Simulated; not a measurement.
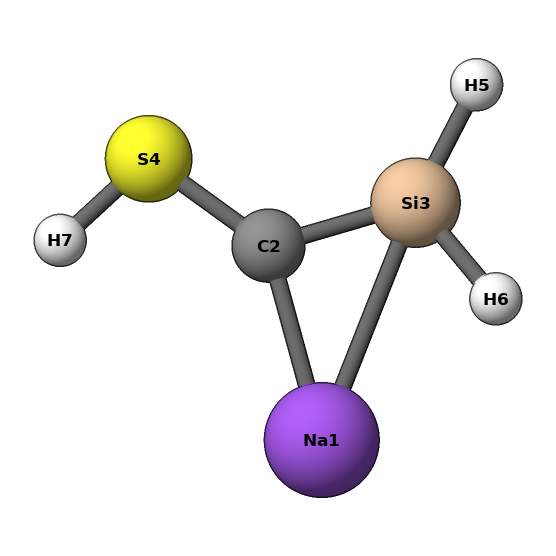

The questions are on Mulliken charges. The geometry was computed by an optimisation with PBE0-D4/def2-TZVP. No frequency run is at hand to confirm it as a minimum. Level of theory: RKS PBE0-D4/def2-TZVP.

Which atom carries the highest charge (most positive or least negative)?

Na1 (0.70 e).

And the lowest?

C2 (−0.57 e).

List the Mulliken charges.

| atom | value (e) |
| --- | --- |
| Na1 | 0.70 |
| C2 | −0.57 |
| Si3 | 0.00 |
| S4 | −0.16 |
| H5 | −0.03 |
| H6 | −0.06 |
| H7 | 0.12 |

Mulliken values depend strongly on the basis set and can even reverse the polarity of a bond.

Time and hardware: the PBE0-D4/def2-TZVP run behind this (7 atoms in its input) needed 17 s on 2 threads of AMD EPYC 9R45. The host was shared with other jobs. The program was a development build.
